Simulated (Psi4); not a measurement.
# C4H2N2 (fumaronitrile) at MP2/6-31G(d) (spherical functions)

Aim: the energy change on altering one bond length of C4H2N2 (fumaronitrile) at MP2/6-31G* (spherical functions), from 2 runs. 

Program for the calculation: Psi4 1.11.

**1. The system as given**

The species is C4H2N2 (8 atoms), meant as a singlet with charge 0. As SMILES, `N#C/C=C/C#N`. The shape is that of a PBE0-D4/def2-TZVP optimisation.

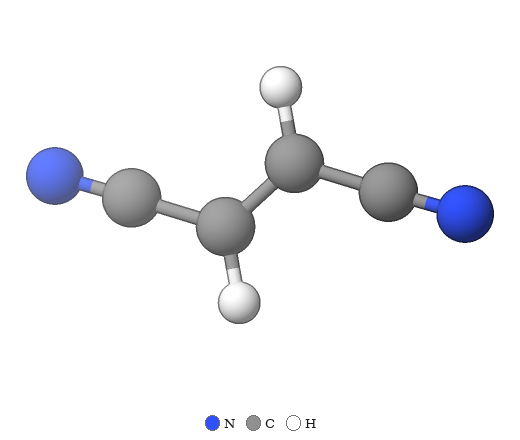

The structure, seen from a chosen angle (nitrogen blue, carbon grey, hydrogen white).

**2. A single-point energy at MP2/6-31G(d) (spherical functions)**

input.inp reads:

```
memory 2200 mb

molecule {
  N      1.244320    -2.464580     1.128590
  C      0.953880    -1.434180     0.703710
  C      0.623540    -0.156980     0.183070
  C     -0.623580     0.156950    -0.183090
  C     -0.953900     1.434180    -0.703690
  N     -1.244220     2.464600    -1.128590
  H      1.432450     0.559890     0.094000
  H     -1.432500    -0.559890    -0.093990
  symmetry c1
}

set globals {
  reference       rhf
  puream          true
  e_convergence   1e-09
  d_convergence   1e-08
  scf_type        pk
  num_frozen_docc 6
  mp2_type        conv
}

energy("mp2/6-31G*")
```

The run is started by

```
$ psi4 -i input.inp -o input.out -n 1
```

input.out:

```text
[...]
  Running in c1 symmetry.
[...]
  Nuclear repulsion =  163.069810007038711
[...]
  Multiplicity = 1
[...]
  Nalpha       = 20
  Nbeta        = 20
[...]
    Number of basis functions: 88
[...]
   @RHF iter   1:  -261.34459874574463   -1.37774e+00   5.83722e-03 ADIIS/DIIS
[...]
   @RHF iter  13:  -261.49228274979504   -1.76215e-12   2.16649e-09 DIIS
[...]
    Orbital Energies [Eh]
    ---------------------
    Doubly Occupied:
       1A    -15.614827     2A    -15.614824     3A    -11.337259
       4A    -11.335652     5A    -11.309722     6A    -11.309715
       7A     -1.258125     8A     -1.251321     9A     -1.151384
      10A     -0.966516    11A     -0.778259    12A     -0.755910
      13A     -0.648490    14A     -0.588615    15A     -0.579035
      16A     -0.567001    17A     -0.517608    18A     -0.500359
      19A     -0.492950    20A     -0.410232
[...]
  @RHF Final Energy:  -261.49228274979504
   => Energetics <=
    Nuclear Repulsion Energy =            163.0698100070387113
    One-Electron Energy =                -675.1485767013159602
    Two-Electron Energy =                 250.5864839444821541
    Total Energy =                       -261.4922827497950379
[...]
 Multipole Moments:
 ------------------------------------------------------------------------------------
     Multipole            Electronic (a.u.)      Nuclear  (a.u.)        Total (a.u.)
 ------------------------------------------------------------------------------------
 L = 1.  Multiply by 2.5417464519 to convert [e a0] to [Debye]
 Dipole X            :         -0.0000204           -0.0000623           -0.0000827
 Dipole Y            :         -0.0000224            0.0000019           -0.0000205
 Dipole Z            :          0.0000063            0.0000091            0.0000154
 Magnitude           :                                                    0.0000866
[...]
	SCS-MP2 Total Energy (a.u.)        :  -262.26542981321637
	SOS-MP2 Total Energy (a.u.)        :  -262.19488902838697
	SCSN-MP2 Total Energy (a.u.)       :  -261.86473809369426
[...]
	SOS-PI-MP2 Total Energy (a.u.)     :  -262.31199007481899
[...]
	MP2 Total Energy (a.u.)            :  -262.28941033644315
[...]
```

Wall time 12 s (1 thread of Intel Xeon Platinum 8259CL at 2.50GHz (Skylake/Cascade Lake), shared host); peak memory 0.44 GiB.

**3. The distorted shape, same level**

job.in reads:

```
memory 2.2 GB

molecule mol {
  0 1
  N      1.287857    -2.619104     1.192309
  C      0.997417    -1.588704     0.767429
  C      0.667077    -0.311504     0.246789
  C     -0.580043     0.002426    -0.119371
  C     -0.910363     1.279656    -0.639971
  N     -1.244220     2.464600    -1.128590
  H      1.475987     0.405366     0.157719
  H     -1.388963    -0.714414    -0.030271
  symmetry c1
  no_reorient
  no_com
}

set {
  puream          true
  e_convergence   1e-09
  d_convergence   1e-08
  scf_type        pk
  num_frozen_docc 6
  mp2_type        conv
}

energy("mp2/6-31G*")
```

The run is started by

```
$ psi4 job.in job.out -n 1
```

job.out:

```text
[...]
  Running in c1 symmetry.
[...]
  Nuclear repulsion =  159.347393143963558
[...]
  Multiplicity = 1
[...]
  Nalpha       = 20
  Nbeta        = 20
[...]
    Number of basis functions: 88
[...]
   @RHF iter   1:  -261.26468647921291   -1.62057e+00   6.03130e-03 ADIIS/DIIS
[...]
   @RHF iter  17:  -261.42509455798631   -2.27374e-12   4.98366e-09 DIIS
[...]
    Orbital Energies [Eh]
    ---------------------
    Doubly Occupied:
       1A    -15.661077     2A    -15.618568     3A    -11.356695
       4A    -11.342468     5A    -11.340453     6A    -11.312909
       7A     -1.258486     8A     -1.191727     9A     -1.138241
      10A     -0.973013    11A     -0.784061    12A     -0.765191
      13A     -0.653689    14A     -0.591051    15A     -0.577434
      16A     -0.562502    17A     -0.499986    18A     -0.495392
      19A     -0.449059    20A     -0.395486
[...]
  @RHF Final Energy:  -261.42509455798631
   => Energetics <=
    Nuclear Repulsion Energy =            159.3473931439635578
    One-Electron Energy =                -667.6099986337189875
    Two-Electron Energy =                 246.8375109317690885
    Total Energy =                       -261.4250945579863128
[...]
 Multipole Moments:
 ------------------------------------------------------------------------------------
     Multipole            Electronic (a.u.)      Nuclear  (a.u.)        Total (a.u.)
 ------------------------------------------------------------------------------------
 L = 1.  Multiply by 2.5417464519 to convert [e a0] to [Debye]
 Dipole X            :         -2.6561066            2.7155572            0.0594507
 Dipole Y            :          9.5228644           -9.6363409           -0.1134765
 Dipole Z            :         -3.9211695            3.9735970            0.0524275
 Magnitude           :                                                    0.1384195
[...]
	SCS-MP2 Total Energy (a.u.)        :  -262.23890172791351
	SOS-MP2 Total Energy (a.u.)        :  -262.22542126840295
	SCSN-MP2 Total Energy (a.u.)       :  -261.82132715581736
[...]
	SOS-PI-MP2 Total Energy (a.u.)     :  -262.28698486151194
[...]
	MP2 Total Energy (a.u.)            :  -262.26586264693458
[...]
```

Wall time 10 s (1 thread of Intel Xeon Platinum 8259CL at 2.50GHz (Skylake/Cascade Lake), shared host); peak memory 0.44 GiB.

**4. Outcome**

At MP2/6-31G* (spherical functions), 6 core orbitals frozen:

```
                                                         quantity          value
                                        first shape: total energy  -262.28941 Eh
                 first shape: HOMO energy (Hartree–Fock orbitals)      -11.16 eV
                 first shape: LUMO energy (Hartree–Fock orbitals)        0.83 eV
               first shape: HOMO–LUMO gap (Hartree–Fock orbitals)       11.99 eV
         first shape: correlation energy (6 core orbitals frozen)     -797.1 mEh
                                    distorted shape: total energy  -262.26586 Eh
             distorted shape: HOMO energy (Hartree–Fock orbitals)      -10.76 eV
             distorted shape: LUMO energy (Hartree–Fock orbitals)        0.33 eV
           distorted shape: HOMO–LUMO gap (Hartree–Fock orbitals)       11.09 eV
     distorted shape: correlation energy (6 core orbitals frozen)     -840.8 mEh
energy change with the C5–N6 bond stretched from 1.152 to 1.325 Å       0.641 eV
```

What this shows: With the C5–N6 bond stretched from 1.152 to 1.325 Å the energy rises by 0.64 eV (14.8 kcal/mol). The first shape isn't relaxed at this level, so the change isn't measured from a minimum.
